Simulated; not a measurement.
# Ir2Rh: what a guessed cell relaxes into, part 3 of 3

Aim: relax a trial structure of Ir2Rh and see where it ends.

DFT PBE, scalar-relativistic, plane waves, PAW.

**4. Spin check on a coarse mesh**

input.yaml reads:

```yaml
crystal:
  lattice:
    - [2.7587070179, 0.0, 0.0]
    - [-1.3793535089, 2.3891103591, 0.0]
    - [0.0, 0.0, 13.1384883107]
  atoms:
    - { symbol: Ir, position: [0.3333333333, 0.6666666667, 0.9174988638], spin: 1.0 }
    - { symbol: Ir, position: [0.3333333333, 0.6666666667, 0.5825011362], spin: 1.0 }
    - { symbol: Ir, position: [0.6666666667, 0.3333333333, 0.0825011362], spin: 1.0 }
    - { symbol: Ir, position: [0.6666666667, 0.3333333333, 0.4174988638], spin: 1.0 }
    - { symbol: Rh, position: [0.3333333333, 0.6666666667, 0.25], spin: 1.0 }
    - { symbol: Rh, position: [0.6666666667, 0.3333333333, 0.75], spin: 1.0 }
basis:
  ecutwfc: 420
kpoints:
  mp_grid: { grid: [6, 6, 2] }
hamiltonian:
  xc: pbe
scf:
  occupations: { method: gaussian, width: 0.1 }
  lower_state_search: "off"
output:
  forces: true
  stress: true
  eigenvalues: true
  populations: true
magnetization:
  spin_polarized: true
```

The run is started by

```console
$ dft run input.yaml --threads 1 --pin off --max-ram 2560MiB --backend cpu --events-out ev --progress --plain --runs-dir out
```

Log (excerpt; [...] marks lines left out):

```text
[...]
SCF converged after 17 iterations
Magnetization: -0.0000 μB (51.0000 up, 51.0000 down)
Absolute magnetization: 0.0000 μB (∫|ρ↑−ρ↓|, with the PAW one-centre terms)
Spin contamination: 0.0000 ħ² per cell (⟨S²⟩ above its minimum at these occupations)
[...]
        0.000000       0.000000      -0.107323
  P = ⅓ Tr σ = -0.1441 GPa (-1.441 kbar)
--- Band table (eV; the first three rows and the last of 28) ---
[...]
--- Löwdin populations: 6 sites ---
  site symbol       q [e]    m [muB]
     0     Ir     16.7684    -0.0000
     1     Ir     16.7684    -0.0000
     2     Ir     16.7684    -0.0000
     3     Ir     16.7684    -0.0000
     4     Rh     16.9825     0.0000
     5     Rh     16.9825     0.0000
  spilling = 0.009427 (of n_electrons = 102.000000)
```

Wall time 20 s (1 thread of AMD EPYC 7R43 (Zen 3), shared host); peak memory 0.48 GiB.

Per atom:

```tsv
atom	Löwdin electrons
Ir1	16.77
Ir2	16.77
Ir3	16.77
Ir4	16.77
Rh5	16.98
Rh6	16.98
```

The Löwdin counts miss 0.96 of the 102 electrons, which the atomic orbitals do not span, so they are no charges.

The same cell is solved with trial moments on Ir and Rh. The largest site moment that stays is 0.00 μB and the cell's total 0.00 μB. The workflow keeps spin only above 0.25 μB on a site, so the next run goes without spin.

**5. Relaxation on the finer mesh**

The end of the coarse run is made exact in the group found at a tolerance of 0.06 Å and reduced to its primitive cell.

input.yaml reads:

```yaml
crystal:
  lattice:
    - [2.7587070179, 0.0, 0.0]
    - [-1.3793535089, 2.3891103591, 0.0]
    - [0.0, 0.0, 13.1384883107]
  atoms:
    - { symbol: Ir, position: [0.3333333333, 0.6666666667, 0.9174988638] }
    - { symbol: Ir, position: [0.3333333333, 0.6666666667, 0.5825011362] }
    - { symbol: Ir, position: [0.6666666667, 0.3333333333, 0.0825011362] }
    - { symbol: Ir, position: [0.6666666667, 0.3333333333, 0.4174988638] }
    - { symbol: Rh, position: [0.3333333333, 0.6666666667, 0.25] }
    - { symbol: Rh, position: [0.6666666667, 0.3333333333, 0.75] }
basis:
  ecutwfc: 420
kpoints:
  mp_grid: { grid: [18, 18, 4] }
hamiltonian:
  xc: pbe
scf:
  occupations: { method: gaussian, width: 0.1 }
output:
  forces: true
  stress: true
  eigenvalues: true
relax:
  adjacent_minimum: "off"
  f_tol: 0.01
  max_steps: 80
  cell: { stress_tol: 0.05 }
```

The run is started by

```console
$ dft run input.yaml --threads 1 --pin off --max-ram 2560MiB --backend cpu --events-out ev --progress --plain --runs-dir out
```

Log:

```text
Warning: RAYON_NUM_THREADS=1 ignored (pool sized by the plan → 1); use --threads N
[... 9 set-up lines as earlier in the session ...]
Crystal: 6 atoms, lattice volume = 86.594 Å³
Basis set: ecut = 420 eV, 1693 PW (Γ), exchange–correlation on 40×40×180 points (8 copies of the dense FFT grid, shifted against one another)
Bands: 62, of which v1, the nominal top of the filled ones, is band 51 counted from 1 (50 counted from 0)
[... 2 set-up lines as earlier in the session ...]
k-points: 111 of 1296
[... 8 set-up lines as earlier in the session ...]
SCF iter   1: F=—  HF=-60546.772314 eV  |F-HF|=—  |Δ(HF+E_count)|=         —  Δρ=1.24e-2  dr2=2.78e-1  ethr=1.77e-3  ⟨swp⟩=5.5  Hψ=22332  notcnv=0  defer=39
preconditioner: auto → Kerker (q_TF=auto, 2.804 Å⁻¹)  [metal: Δε(μ)=0.012 eV  Ē_g=7.018 eV  σ=0.100 eV  W_gap=0.07  n_scr=40 (ndim 8)  ℏωp=29.3 eV  f_vac=0.000  D(μ)=7.20/eV (n_scr^D=82)]
SCF iter   2: F=—  HF=-60546.773446 eV  |F-HF|=—  |Δ(HF+E_count)|=   1.13e-3  Δρ=6.55e-3  dr2=9.26e-2  ethr=2.73e-4  ⟨swp⟩=1.0  Hψ=7992  notcnv=0  defer=43
SCF iter   3: F=—  HF=-60546.772878 eV  |F-HF|=—  |Δ(HF+E_count)|=   5.68e-4  Δρ=9.03e-4  dr2=3.58e-3  ethr=9.08e-5  ⟨swp⟩=1.0  Hψ=6600  notcnv=0  defer=43
SCF iter   4: F=—  HF=-60546.772628 eV  |F-HF|=—  |Δ(HF+E_count)|=   2.50e-4  Δρ=2.91e-4  dr2=1.67e-4  ethr=3.51e-6  ⟨swp⟩=1.3  Hψ=6761  notcnv=0  defer=43
SCF iter   5: F=—  HF=-60546.772615 eV  |F-HF|=—  |Δ(HF+E_count)|=   1.25e-5  Δρ=8.78e-5  dr2=1.51e-5  ethr=1.64e-7  ⟨swp⟩=2.1  Hψ=8927  notcnv=0  defer=43
SCF iter   6: F=—  HF=-60546.772670 eV  |F-HF|=—  |Δ(HF+E_count)|=   5.51e-5  Δρ=2.86e-5  dr2=3.64e-7  ethr=1.48e-8  ⟨swp⟩=1.4  Hψ=6988  notcnv=0  defer=43
SCF iter   7: F=-60546.772670 eV  HF=-60546.772670 eV  |F-HF|=1.70e-8  |Δ(HF+E_count)|=   1.33e-8  Δρ=1.33e-5  dr2=4.24e-8  ethr=9.80e-11  ⟨swp⟩=7.8  Hψ=24796  notcnv=0
SCF 1 converged in 7 iterations: F = -60546.772670 eV  dr2 = 4.24e-8
relax step   1: F+E_penalty+E_count = -60546.77267031 eV  Δ(F+E_penalty+E_count) = +0.000e0 eV  max|allowed force component| = 1.592e-1 eV/Å  Δτ_max = 0.0000 Å  P = -0.441 GPa  Ω = 86.594 Å³  (7 SCF iters, dr2 threshold 1.00e-7 eV, accepted)
Crystal: 6 atoms, lattice volume = 85.951 Å³
Basis set: ecut = 420 eV, 1707 PW (Γ), exchange–correlation on 40×40×180 points (8 copies of the dense FFT grid, shifted against one another)
[... 2 set-up lines as earlier in the session ...]
iter 1 solved again at ethr=1.98e-5 eV; its pass at ethr=3.10e-3 eV (dr2=2.02e-2 eV) is discarded
SCF iter   1: F=—  HF=-60546.781838 eV  |F-HF|=—  |Δ(HF+E_count)|=         —  Δρ=5.45e-3  dr2=2.04e-2  ethr=1.98e-5  ⟨swp⟩=2.1  Hψ=30686  notcnv=0
preconditioner: auto → Kerker (q_TF=auto, 2.807 Å⁻¹)  [metal: Δε(μ)=0.002 eV  Ē_g=7.048 eV  σ=0.100 eV  W_gap=0.01  n_scr=28 (ndim 8)  ℏωp=29.4 eV  f_vac=0.000  D(μ)=6.87/eV (n_scr^D=82)]
SCF iter   2: F=—  HF=-60546.780430 eV  |F-HF|=—  |Δ(HF+E_count)|=   1.41e-3  Δρ=2.61e-3  dr2=4.70e-3  ethr=1.98e-5  ⟨swp⟩=1.0  Hψ=6882  notcnv=0
SCF iter   3: F=—  HF=-60546.779912 eV  |F-HF|=—  |Δ(HF+E_count)|=   5.18e-4  Δρ=4.14e-4  dr2=1.43e-4  ethr=4.61e-6  ⟨swp⟩=1.0  Hψ=6882  notcnv=0
SCF iter   4: F=—  HF=-60546.779967 eV  |F-HF|=—  |Δ(HF+E_count)|=   5.46e-5  Δρ=9.71e-5  dr2=5.27e-6  ethr=1.40e-7  ⟨swp⟩=2.0  Hψ=9393  notcnv=0
iter 5 did not close the SCF: its close was put off for the readings that it lacked (scf_convergence_deferred on its scf_iter line)
SCF iter   5: F=-60546.779966 eV  HF=-60546.779966 eV  |F-HF|=3.17e-7  |Δ(HF+E_count)|=   2.60e-7  Δρ=1.99e-5  dr2=4.57e-7  ethr=5.16e-9  ⟨swp⟩=2.1  Hψ=10069  notcnv=0
SCF iter   6: F=-60546.779966 eV  HF=-60546.779966 eV  |F-HF|=5.97e-9  |Δ(HF+E_count)|=   5.59e-9  Δρ=6.74e-6  dr2=2.18e-8  ethr=4.48e-10  ⟨swp⟩=2.3  Hψ=20086  notcnv=0
SCF 2 converged in 6 iterations: F = -60546.779966 eV  dr2 = 2.18e-8
relax step   2: F+E_penalty+E_count = -60546.77996637 eV  Δ(F+E_penalty+E_count) = -7.296e-3 eV  max|allowed force component| = 1.379e-1 eV/Å  Δτ_max = 0.0106 Å  P = +1.545 GPa  Ω = 85.951 Å³  energy of the carried Pulay correction = +3.631e-4 eV  (6 SCF iters, dr2 threshold 6.00e-7 eV, accepted)
Crystal: 6 atoms, lattice volume = 86.560 Å³
Basis set: ecut = 420 eV, 1695 PW (Γ), exchange–correlation on 40×40×180 points (8 copies of the dense FFT grid, shifted against one another)
iter 1 solved again at ethr=9.88e-6 eV; its pass at ethr=3.10e-3 eV (dr2=1.01e-2 eV) is discarded
SCF iter   1: F=—  HF=-60546.796191 eV  |F-HF|=—  |Δ(HF+E_count)|=         —  Δρ=2.88e-3  dr2=9.73e-3  ethr=9.88e-6  ⟨swp⟩=2.0  Hψ=30219  notcnv=0
preconditioner: auto → Kerker (q_TF=auto, 2.804 Å⁻¹)  [metal: Δε(μ)=0.005 eV  Ē_g=7.002 eV  σ=0.100 eV  W_gap=0.03  n_scr=28 (ndim 8)  ℏωp=29.3 eV  f_vac=0.000  D(μ)=6.88/eV (n_scr^D=82)]
SCF iter   2: F=—  HF=-60546.795662 eV  |F-HF|=—  |Δ(HF+E_count)|=   5.29e-4  Δρ=1.34e-3  dr2=2.23e-3  ethr=9.54e-6  ⟨swp⟩=1.0  Hψ=6882  notcnv=0
SCF iter   3: F=—  HF=-60546.795491 eV  |F-HF|=—  |Δ(HF+E_count)|=   1.71e-4  Δρ=2.13e-4  dr2=6.17e-5  ethr=2.19e-6  ⟨swp⟩=1.0  Hψ=6882  notcnv=0
SCF iter   4: F=—  HF=-60546.795557 eV  |F-HF|=—  |Δ(HF+E_count)|=   6.61e-5  Δρ=4.78e-5  dr2=2.06e-6  ethr=6.05e-8  ⟨swp⟩=1.9  Hψ=8684  notcnv=0
iter 5 did not close the SCF: its close was put off for the readings that it lacked (scf_convergence_deferred on its scf_iter line)
SCF iter   5: F=-60546.795557 eV  HF=-60546.795557 eV  |F-HF|=3.23e-7  |Δ(HF+E_count)|=   2.49e-7  Δρ=1.29e-5  dr2=3.83e-7  ethr=2.02e-9  ⟨swp⟩=2.5  Hψ=11398  notcnv=0
SCF iter   6: F=-60546.795557 eV  HF=-60546.795557 eV  |F-HF|=9.53e-9  |Δ(HF+E_count)|=   1.81e-8  Δρ=3.70e-6  dr2=1.42e-8  ethr=3.75e-10  ⟨swp⟩=2.0  Hψ=19896  notcnv=0
SCF 3 converged in 6 iterations: F = -60546.795557 eV  dr2 = 1.42e-8
relax step   3: F+E_penalty+E_count = -60546.79555716 eV  Δ(F+E_penalty+E_count) = -1.559e-2 eV  max|allowed force component| = 5.883e-3 eV/Å  Δτ_max = 0.0058 Å  P = -0.632 GPa  Ω = 86.560 Å³  energy of the carried Pulay correction = +1.906e-5 eV  (6 SCF iters, dr2 threshold 6.00e-7 eV, accepted)
[... 12 lines left out ...]
relax step   4: F+E_penalty+E_count = -60546.79592484 eV  Δ(F+E_penalty+E_count) = -3.677e-4 eV  max|allowed force component| = 6.525e-3 eV/Å  Δτ_max = 0.0009 Å  P = +0.317 GPa  Ω = 86.296 Å³  energy of the carried Pulay correction = +1.682e-4 eV  (6 SCF iters, dr2 threshold 6.00e-7 eV, accepted)
[... 12 lines left out ...]
relax step   5: F+E_penalty+E_count = -60546.79602069 eV  Δ(F+E_penalty+E_count) = -9.585e-5 eV  max|allowed force component| = 1.008e-3 eV/Å  Δτ_max = 0.0004 Å  P = -0.005 GPa  Ω = 86.385 Å³  energy of the carried Pulay correction = +1.178e-4 eV  (6 SCF iters, dr2 threshold 6.00e-7 eV, accepted)
[... 1 set-up line as earlier in the session ...]
iter 1 solved again at ethr=5.78e-8 eV; its pass at ethr=3.10e-3 eV (dr2=5.89e-5 eV) is discarded
SCF iter   1: F=—  HF=-60546.795733 eV  |F-HF|=—  |Δ(HF+E_count)|=         —  Δρ=2.29e-4  dr2=1.12e-6  ethr=5.78e-8  ⟨swp⟩=3.1  Hψ=38493  notcnv=0
SCF iter   2: F=—  HF=-60546.795877 eV  |F-HF|=—  |Δ(HF+E_count)|=   1.45e-4  Δρ=1.16e-4  dr2=2.77e-7  ethr=1.10e-9  ⟨swp⟩=1.9  Hψ=7616  notcnv=0
SCF iter   3: F=—  HF=-60546.795900 eV  |F-HF|=—  |Δ(HF+E_count)|=   2.30e-5  Δρ=3.49e-6  dr2=1.69e-9  ethr=2.72e-10  ⟨swp⟩=1.0  Hψ=6882  notcnv=0
iter 4 did not close the SCF: its close was put off for the readings that it lacked (scf_convergence_deferred on its scf_iter line)
SCF iter   4: F=-60546.795900 eV  HF=-60546.795900 eV  |F-HF|=1.46e-11  |Δ(HF+E_count)|=   1.51e-8  Δρ=4.28e-7  dr2=5.09e-11  ethr=1.66e-12  ⟨swp⟩=2.5  Hψ=11769  notcnv=0
iter 5 did not close the SCF: its close was put off for the readings that it lacked (scf_convergence_deferred on its scf_iter line)
SCF iter   5: F=-60546.795900 eV  HF=-60546.795900 eV  |F-HF|=4.37e-11  |Δ(HF+E_count)|=  4.37e-11  Δρ=9.37e-8  dr2=8.04e-12  ethr=1.00e-12  ⟨swp⟩=1.0  Hψ=6882  notcnv=0
iter 6 did not close the SCF: its close was put off for the readings that it lacked (scf_convergence_deferred on its scf_iter line)
SCF iter   6: F=-60546.795900 eV  HF=-60546.795900 eV  |F-HF|=4.37e-11  |Δ(HF+E_count)|=  1.46e-11  Δρ=2.31e-8  dr2=1.16e-12  ethr=1.00e-12  ⟨swp⟩=1.0  Hψ=6882  notcnv=0
iter 7 did not close the SCF: its close was put off for the readings that it lacked (scf_convergence_deferred on its scf_iter line)
SCF iter   7: F=-60546.795900 eV  HF=-60546.795900 eV  |F-HF|=2.18e-11  |Δ(HF+E_count)|=  3.64e-11  Δρ=6.34e-9  dr2=1.04e-13  ethr=1.00e-12  ⟨swp⟩=1.0  Hψ=6882  notcnv=0
SCF iter   8: F=-60546.795900 eV  HF=-60546.795900 eV  |F-HF|=1.46e-11  |Δ(HF+E_count)|=  2.18e-11  Δρ=1.53e-9  dr2=4.16e-15  ethr=1.00e-12  ⟨swp⟩=1.0  Hψ=14208  notcnv=0
SCF 6 converged in 8 iterations: F = -60546.795900 eV  dr2 = 4.16e-15
relax step   6: F+E_penalty+E_count = -60546.79590025 eV  Δ(F+E_penalty+E_count) = +1.204e-4 eV  max|allowed force component| = 9.965e-4 eV/Å  Δτ_max = 0.0000 Å  P = -0.005 GPa  Ω = 86.385 Å³  stress off target by 8.30e-3 GPa  SCF on the basis re-selected at this cell (its energy is not comparable with the rows above)  (8 SCF iters)
basis re-selected at this cell: Δ(F+E_penalty+E_count) = +1.204e-4 eV, ΔP = +0.001 GPa vs the last step (what re-selecting the basis moved, of the pressure what is left beyond the Pulay correction that the steps carried, after the strain that the cell walked since its last selection, with what the two solves' SCF thresholds leave and, on support functions, any second-order correction that the steps lacked; it is no measure of the basis error at this ecutwfc). This SCF's stress stands 8.30e-3 GPa from its target on what of the cell is left free (relax.cell.stress_tol is 5.00e-2 GPa) and its largest allowed force component is 9.96e-4 eV/Å (relax.f_tol is 1.00e-2 eV/Å): within both
SCF converged after 8 iterations
Free energy (F): -60546.795900 eV
Harris-Foulkes:  -60546.795900 eV  (|F-HF|=1.46e-11)
Internal energy: -60546.761553 eV  (E = F + TS)
E sigma→0 (E₀):  -60546.778727 eV
Entropy (-TS):   -0.034347 eV (-5.724 meV/atom)
Fermi energy:    23.960912 eV
--- Per-component energies (eV) ---
  E_band       = -570.065708
  E_kinetic    = 3634.845143
  E_local      = -7577.415163  (includes V_loc(G=0)·N_el)
  E_nonlocal   = 999.562247
  E_hartree    = 2799.055189
  E_xc         = -1514.486764
  E_vxc        = -1755.949830  (∫ρ·V_xc dr)
  E_paw        = -44067.118091  (= ΣΔE_a)
  E_vpaw       = -1469.220463  (= ΣTr[D̂ρ^β])
  E_aug_tail   = 0.001981  (compensation charges beyond the density's cutoff)
  E_ewald      = -14821.206094
  E_smearing   = -0.034347  (= −TS)
  E_closure    = 0.000000  (closes the sum)
  Σ components = -60546.795900   (vs F -60546.795900, Δ=0.00e0)
--- Forces (eV/Å), atoms counted from 1 ---
  atom   1  Ir     0.00000000     0.00000000     0.00099646
  atom   2  Ir    -0.00000000     0.00000000    -0.00099646
  atom   3  Ir    -0.00000000     0.00000000    -0.00099646
  atom   4  Ir     0.00000000    -0.00000000     0.00099646
  atom   5  Rh     0.00000000     0.00000000     0.00000000
  atom   6  Rh    -0.00000000    -0.00000000     0.00000000
  max |Σ_I F_I| component: 1.85e-17 eV/Å
--- Stress (GPa, compression-positive) ---
       -0.003262      -0.000000       0.000000
        0.000000      -0.003262       0.000000
        0.000000       0.000000      -0.008303
  P = ⅓ Tr σ = -0.0049 GPa (-0.049 kbar)
--- Band table (eV; the first three rows and the last of 111) ---
  k-point 0: bands = ["-68.8724", "-68.8724", "-68.8390", "-68.8390", "-54.9237", "-54.9237", "-25.9733", "-25.9572", "-25.5835", "-25.5639", "-25.4672", "-25.4672", "-25.4669", "-25.4669", "-25.4090", "-25.4090", "-25.4086", "-25.4086", "-22.8442", "-22.8404", "-22.5376", "-22.5376", "-22.5376", "-22.5376", "13.7031", "14.2394", "15.4339", "16.0138", "17.2034", "17.5769", "19.9019", "20.1548", "20.1548", "20.2964", "20.3594", "20.3594", "20.3833", "20.3833", "20.4764", "20.5086", "20.5086", "21.0055", "21.0164", "21.0164", "21.0931", "21.2240", "21.2240", "21.8285", "21.8285", "22.8191", "22.8191", "22.8518", "22.8518", "23.7323", "23.8669", "23.8669", "24.1407", "24.1407", "24.2163", "24.2163", "31.4172", "35.5645"]
  k-point 1: bands = ["-68.8724", "-68.8724", "-68.8390", "-68.8390", "-54.9237", "-54.9237", "-25.9710", "-25.9596", "-25.5806", "-25.5667", "-25.4672", "-25.4672", "-25.4669", "-25.4669", "-25.4089", "-25.4089", "-25.4087", "-25.4087", "-22.8437", "-22.8410", "-22.5376", "-22.5376", "-22.5375", "-22.5375", "13.7610", "14.1276", "15.5586", "15.9555", "17.2549", "17.5221", "19.9131", "20.1770", "20.1770", "20.3160", "20.3160", "20.3169", "20.3461", "20.4028", "20.4028", "20.4966", "20.4966", "20.5743", "21.0460", "21.0460", "21.1943", "21.1943", "21.8539", "21.9207", "21.9207", "22.4793", "22.4793", "23.1897", "23.1897", "23.4406", "23.7559", "23.7559", "24.1749", "24.1749", "24.2166", "24.2166", "31.8111", "34.2233"]
  k-point 2: bands = ["-68.8724", "-68.8724", "-68.8390", "-68.8390", "-54.9237", "-54.9237", "-25.9655", "-25.9655", "-25.5735", "-25.5735", "-25.4671", "-25.4671", "-25.4671", "-25.4671", "-25.4088", "-25.4088", "-25.4088", "-25.4088", "-22.8423", "-22.8423", "-22.5376", "-22.5376", "-22.5376", "-22.5376", "13.9209", "13.9209", "15.7868", "15.7868", "17.3865", "17.3865", "20.0218", "20.0218", "20.2377", "20.2377", "20.2377", "20.2377", "20.4485", "20.4485", "20.4513", "20.4513", "20.4513", "20.4513", "21.1208", "21.1208", "21.1208", "21.1208", "22.1588", "22.1588", "22.1588", "22.1588", "22.7228", "22.7228", "23.5081", "23.5081", "23.5081", "23.5081", "24.2082", "24.2082", "24.2082", "24.2082", "32.8374", "32.8374"]
  k-point 110: bands = ["-68.8124", "-68.8124", "-68.8124", "-68.8124", "-54.8573", "-54.8573", "-25.8899", "-25.8899", "-25.8845", "-25.8845", "-25.8788", "-25.8788", "-25.7601", "-25.7601", "-25.6213", "-25.6213", "-25.6151", "-25.6151", "-22.8595", "-22.8595", "-22.8570", "-22.8570", "-22.7840", "-22.7840", "17.8942", "17.8942", "18.2618", "18.2618", "18.4356", "18.4356", "18.7604", "18.7604", "19.0449", "19.0449", "19.4686", "19.4686", "20.1033", "20.1033", "20.3029", "20.3029", "20.4940", "20.4940", "21.7357", "21.7357", "21.9442", "21.9442", "23.6533", "23.6533", "23.8912", "23.8912", "24.1063", "24.1063", "24.2773", "24.2773", "28.7664", "28.7664", "29.5289", "29.5289", "30.6319", "30.6319", "31.0717", "31.0717"]
--- Relaxed structure (5 steps of the walk, 5 accepted, 1 SCFs on fresh bases) ---
  F+E_penalty+E_count = -60546.79590025 eV   max|allowed force component| = 9.965e-4 eV/Å   (the final SCF, on the basis selected at the relaxed cell)
  cell:  # Å, volume = 86.3848 Å³
    - [2.739839755078252, -2.8670008392225844e-11, 0.0]
    - [-1.3699198775142967, 2.372770830210635, 0.0]
    - [0.0, 0.0, 13.287906470577997]
  atoms:
    - { symbol: Ir, position: [0.33333333333333337, 0.6666666666666669, 0.9170893327418486] }
    - { symbol: Ir, position: [0.33333333333333337, 0.6666666666666669, 0.5829106672581515] }
    - { symbol: Ir, position: [0.6666666666666667, 0.33333333333333337, 0.0829106672581515] }
    - { symbol: Ir, position: [0.6666666666666667, 0.33333333333333337, 0.4170893327418486] }
    - { symbol: Rh, position: [0.33333333333333337, 0.6666666666666669, 0.25000000000000006] }
    - { symbol: Rh, position: [0.6666666666666667, 0.33333333333333337, 0.7500000000000002] }
```

It took 3.8 min on 1 thread of AMD EPYC 7R43 (Zen 3), shared host; peak memory 0.73 GiB.

Relaxation path:

```
step  E - E(step 1) (eV/cell)  largest force component (eV/Å)  pressure (GPa)  volume (Å³)
   1                   0.0000                          0.1592           -0.44        86.59
   2                  -0.0073                          0.1379            1.55        85.95
   3                  -0.0229                          0.0059           -0.63        86.56
   4                  -0.0233                          0.0065            0.32        86.30
   5                  -0.0234                          0.0010           -0.01        86.38
   6                  -0.0232                          0.0010            0.00        86.38
```

Step 1 is the start. Step 6 repeats the geometry before it on a plane-wave basis chosen anew for that cell, so its energy need not be comparable with the rows above.

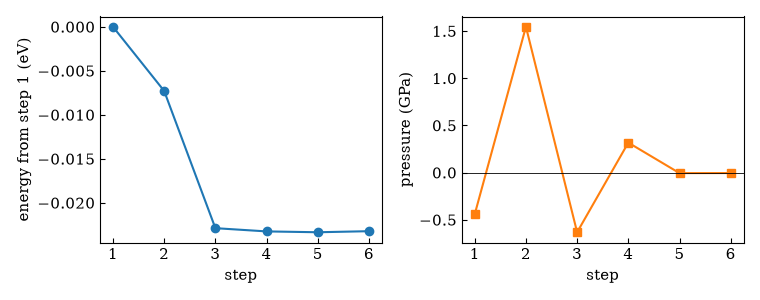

Energy and pressure along the relaxation.

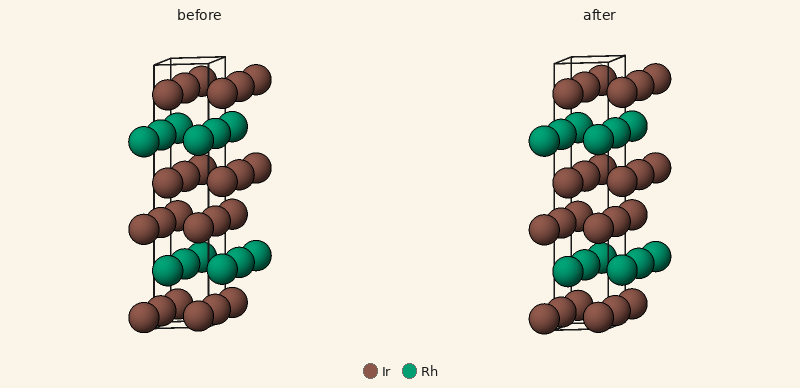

Before and after, at one scale.

|  | before | after | change |
| --- | --- | --- | --- |
| a (Å) | 2.759 | 2.740 | -0.7 % |
| b (Å) | 2.759 | 2.740 | -0.7 % |
| c (Å) | 13.138 | 13.288 | +1.1 % |
| volume (Å³/atom) | 14.43 | 14.40 | -0.2 % |
| shortest distance (Å) | 2.690 | 2.712 | +0.8 % |
| space group (0.01 Å) | P6_3/mmc | P6_3/mmc | same |

Forces and stress were held to the start's 24 operations: a distortion of lower symmetry was not tested.

**6. Summary of results**

What follows sums up all 3 parts. Changes of volume or cell count from the first structure of part 1.

| quantity | value |
| --- | --- |
| symmetry at the end (tolerance 0.05 Å) | space group P6_3/mmc (No. 194) |
| conventional cell | a = 2.740 Å, b = 2.740 Å, c = 13.288 Å, α = 90.00°, β = 90.00°, γ = 120.00° |
| volume | 14.40 Å³/atom |
| energy over the elements | +0.04 eV/atom |
| gap on the mesh | none (metal) |

The space group P6_3/mmc (No. 194) is kept, and the volume per atom grows by 2.8 % from the first guess. The formation energy of this structure is too near zero to say whether it is bound against the elements. No finished test with a distortion of lower symmetry is shown, so the end may be a saddle point. The runs treat Ir without spin-orbit coupling. Other magnetic orders were not searched.
